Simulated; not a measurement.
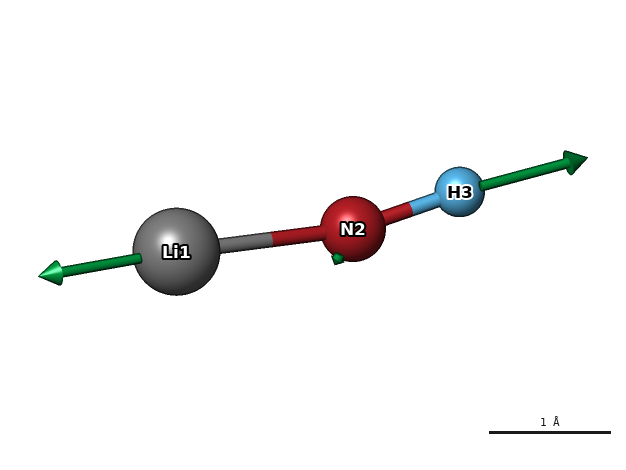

Arrows show the forces on the atoms, 0.5 Å of arrow for 1 eV/Å; forces under a tenth of the largest aren't drawn. State: neutral, doublet. Level of theory: r2SCAN-D4/def2-TZVPP.

Q: Along which bond is the force strongest?

A: N2–H3, now 0.976 Å: the forces push its atoms apart, so a first step downhill lengthens it.

List the force components in the frame of the picture (x right, y up, z towards the viewer), in eV/Å.

| atom | Fx | Fy | Fz |
| --- | --- | --- | --- |
| Li1 | −1.70 | −0.30 | 0.68 |
| N2 | −0.09 | −0.18 | −0.05 |
| H3 | 1.79 | 0.48 | −0.63 |

Cost: the r2SCAN-D4/def2-TZVPP run behind this (3 atoms in its input) took 6.5 s of wall time on 4 threads (processor not recorded). The program was a development build.
